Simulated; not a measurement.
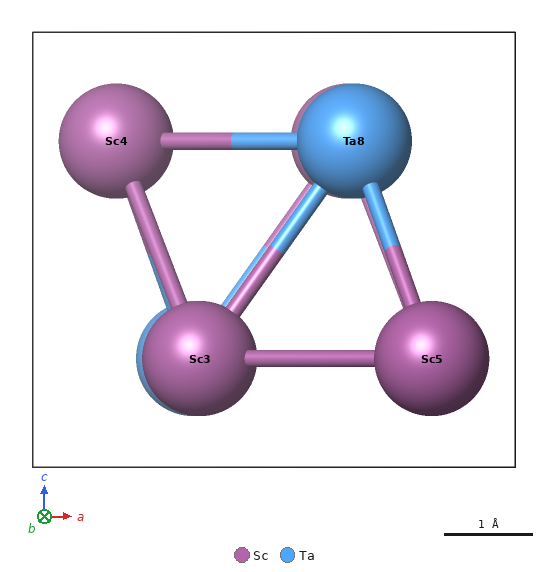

Crystalline Sc3Ta (built on the Ni3Sn (D0_19)_194 type), before the relaxation. Style: ball-and-stick. Shown: the cell of the calculation, along the b axis.

Method: DFT PBE, scalar-relativistic, plane waves, PAW; settings changed.

Input file:
```yaml
crystal:
  lattice:
    - [6.3985116204, 0.0, 0.0]
    - [-3.1992558102, 5.5412736097, 0.0]
    - [0.0, 0.0, 4.9976831758]
  atoms:
    - { symbol: Sc, position: [0.8270213586, 0.6540427173, 0.25] }
    - { symbol: Sc, position: [0.1729786414, 0.8270213586, 0.75] }
    - { symbol: Sc, position: [0.3459572827, 0.1729786414, 0.25] }
    - { symbol: Sc, position: [0.1729786414, 0.3459572827, 0.75] }
    - { symbol: Sc, position: [0.8270213586, 0.1729786414, 0.25] }
    - { symbol: Sc, position: [0.6540427173, 0.8270213586, 0.75] }
    - { symbol: Ta, position: [0.3333333333, 0.6666666667, 0.25] }
    - { symbol: Ta, position: [0.6666666667, 0.3333333333, 0.75] }
basis:
  ecutwfc: 420
kpoints:
  mp_grid: { grid: [6, 6, 8] }
hamiltonian:
  xc: pbe
scf:
  occupations: { method: gaussian, width: 0.1 }
  mixing: { preconditioner: ldos }
output:
  forces: true
  eigenvalues: true
  stress: true
relax:
  adjacent_minimum: "off"
  f_tol: 0.01
  max_steps: 80
  cell: { stress_tol: 0.05 }
```

Launched with:
```bash
dft run input.yaml --threads 1 --pin off --max-ram 2560MiB --backend cpu --events-out ev --progress --plain --runs-dir out
```

Question: Where does the relaxation end?

Answer: No atom moves by more than 0.005 Å relative to the cell. The volume changes by −0.1 %, with a = b 6.399 → 6.381 Å (−0.3 %), c 4.998 → 5.019 Å (+0.4 %). Near-neighbour distances that change, for instance: Sc1–Sc3 3.320 → 3.304 Å, Sc1–Ta7 3.200 → 3.191 Å, Sc1–Ta8 3.066 → 3.075 Å. The space group stays P6_3/mmc (No. 194). The energy falls by 0.3 meV per atom in 2 accepted moves (3 points after the start). Largest force component: 0.028 eV/Å at the start, 0.00067 eV/Å at the end. The pressure goes from −0.04 to 0.00 GPa. The SCF was repeated once at an unchanged geometry on a basis and grid sized afresh for the cell, which shifted the energy by less than 0.05 meV per atom at most. Cost: 85 s on 1 thread of Intel(R) Xeon(R) Platinum 8175M CPU @ 2.50GHz (Skylake/Cascade Lake), on a shared host, peak memory 0.67 GiB.

The structure at the end:

```
CELL_PARAMETERS angstrom
6.38054 0.00000 0.00000
-3.19027 5.52571 0.00000
0.00000 0.00000 5.01945
ATOMIC_POSITIONS crystal
Sc 0.82737 0.65473 0.25000
Sc 0.17263 0.82737 0.75000
Sc 0.34527 0.17263 0.25000
Sc 0.17263 0.34527 0.75000
Sc 0.82737 0.17263 0.25000
Sc 0.65473 0.82737 0.75000
Ta 0.33333 0.66667 0.25000
Ta 0.66667 0.33333 0.75000
```
